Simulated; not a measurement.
The calculation's input:

```
crystal:
  periodic: [false, false, false]
  atoms:
    - { symbol: Si, position_ang: [-1.7388, -1.31, -0.0748] }
    - { symbol: O, position_ang: [-0.1836, -0.9225, 0.1152] }
    - { symbol: Si, position_ang: [0.7905, 0.3907, 0.2611] }
    - { symbol: H, position_ang: [-2.2072, -0.5792, -1.3147] }
    - { symbol: H, position_ang: [0.7703, 1.2125, -0.9703] }
    - { symbol: H, position_ang: [0.3898, 1.2165, 1.4381] }
    - { symbol: H, position_ang: [2.2402, -0.0761, 0.4996] }
basis:
  gaussian: { orbitals: "6-31G" }
hamiltonian:
  xc: blyp
  dispersion: d4
relax:
  f_tol: 0.02
  max_steps: 40
scf:
  lower_state_search: "off"
output:
  orbitals: {}
```

Run with:

```sh
dft run input.yaml --threads 1 --pin off --max-ram 2048MiB --backend cpu --events-out ev --progress --plain --runs-dir out
```

The fields are those of the run's last geometry, not of the input's.

The calculation used RKS BLYP-D4/6-31G.

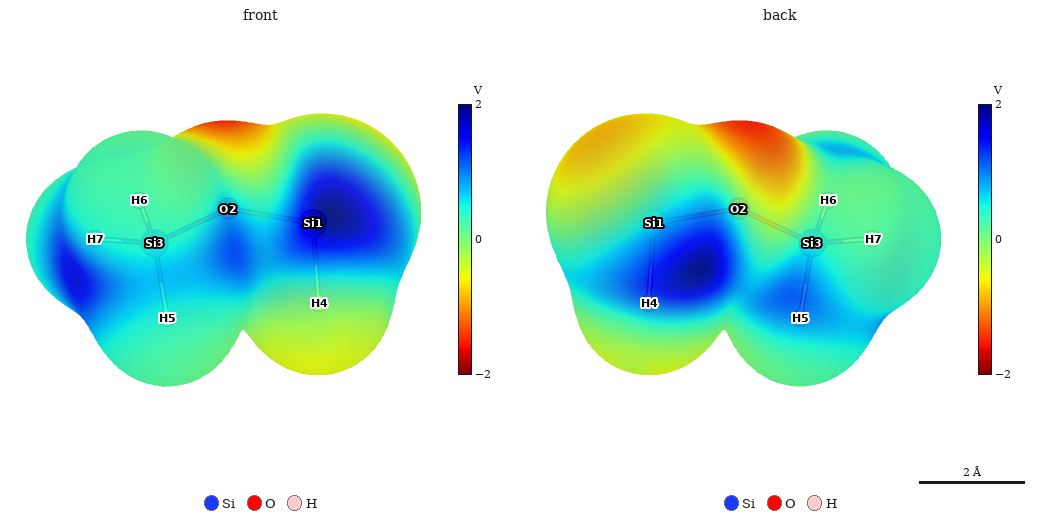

H$_{4}$OSi$_{2}$ (SMILES [SiH]O[SiH3]). The molecular electrostatic potential painted on the density surface at 0.002 e/bohr³, seen from the front and from behind; the colour scale runs from red (negative) to blue (positive).

Q: Where is the surface potential most negative and most positive?

A: The most negative region (about −1.5 V) lies over O2, the most positive (about +1.9 V) over Si1. O2 is a likely acceptor of a hydrogen bond.

Cost: the BLYP-D4/6-31G relaxation behind this (7 atoms in its input) needed 18 s (wall time) on one thread of Arm Neoverse N1, with a peak memory of 0.099 GiB. The host was shared, and the program was a development build.
